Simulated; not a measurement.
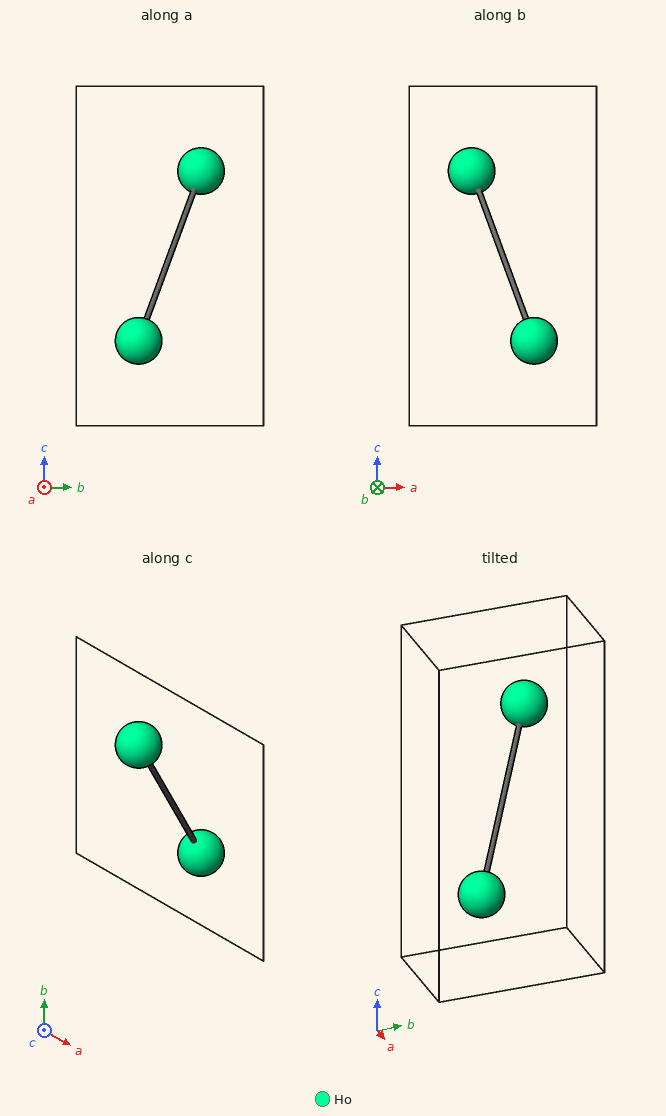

Ball-and-stick drawing of the structure, looking along the a axis, along the b axis, along the c axis and slightly off an axis. The edges of the conventional unit cell are marked.

Lattice parameters: a = 3.580 Å, b = 3.580 Å, c = 5.621 Å, α = 90.00°, β = 90.00°, γ = 120.00°. Put a along x and b in the xy plane.

**Transcribe the picture into a POSCAR file.**

```
Ho
1.0
     3.580    0.000    0.000
    -1.790    3.100    0.000
     0.000    0.000    5.621
Ho
2
Direct
  0.3333 0.6667 0.7500
  0.6667 0.3333 0.2500
```

The model was built from the standard structure of this element. Earlier steps of the study, as a rule a relaxation of our own, may have changed the cell and positions, so they can lie some per cent off the listed ones. The program was used for an electronic-structure calculation on it.

Timing: a run of the PBE+U single point behind this (4 atoms in its input) needed 72 s (wall time) on 4 threads of Arm Neoverse V1, with a peak memory of 3.7 GiB. The host was shared, so the time is rough. The program was a development build.
